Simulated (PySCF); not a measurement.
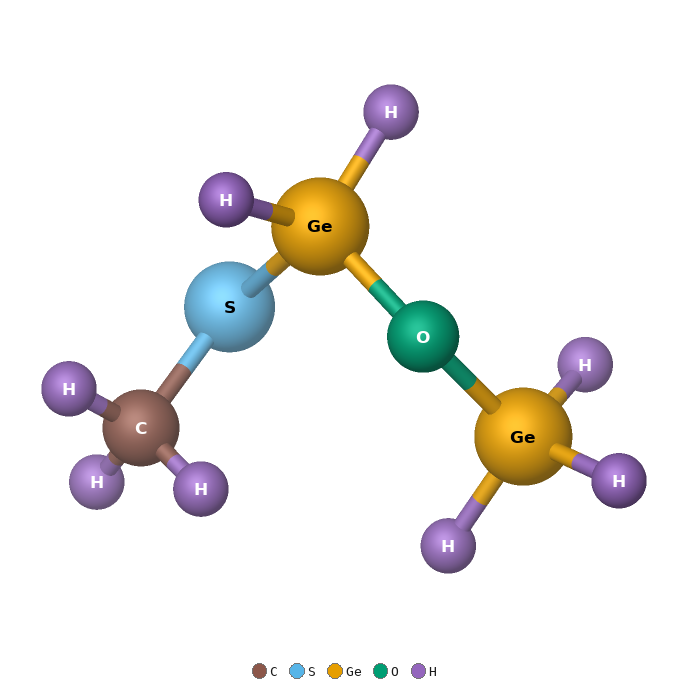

The computed structure is the end point of a PBE0-D3(BJ)/def2-SVP optimisation. No frequency run is at hand to confirm it as a minimum.

Description:

It has 13 atoms: 1 carbon, 8 hydrogen, 2 germanium, 1 oxygen and 1 sulfur (CH8Ge2OS). SMILES: `C[S][GeH2][O][GeH3]`. This geometry has C1 symmetry. Coordination: 1 C tetrahedral; 1 S bent; 2 Ge tetrahedral; 1 O bent.

Time and hardware: the PBE0-D3(BJ)/def2-SVP geometry optimisation behind this (13 atoms in its input) needed 2.8 min on one thread (processor not recorded).
